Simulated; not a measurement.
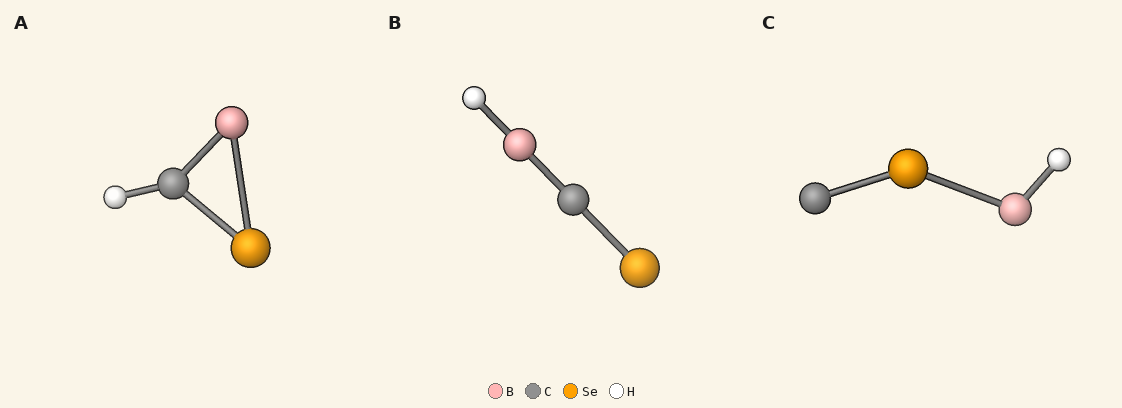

3 stationary structures of one formula. Geometries: PBE0-D4/def2-TZVP. Electronic energies: RHF-CCSD(T) (frozen core)/def2-TZVPP, without zero-point energy. No frequency run is at hand to confirm each as a minimum.

Which structure is the most stable?

Answer. B is lowest (C∞v); A lies 0.685 eV above it (Cs), C lies 3.445 eV above it (Cs).

Run times: 3 timed runs behind this (CCSD(T)/def2-TZVPP; inputs of 4 atoms) took 15 to 53 s of wall time each, on 2 threads of Arm Neoverse V1. The hosts were shared, so the times are rough. The program was a development build.
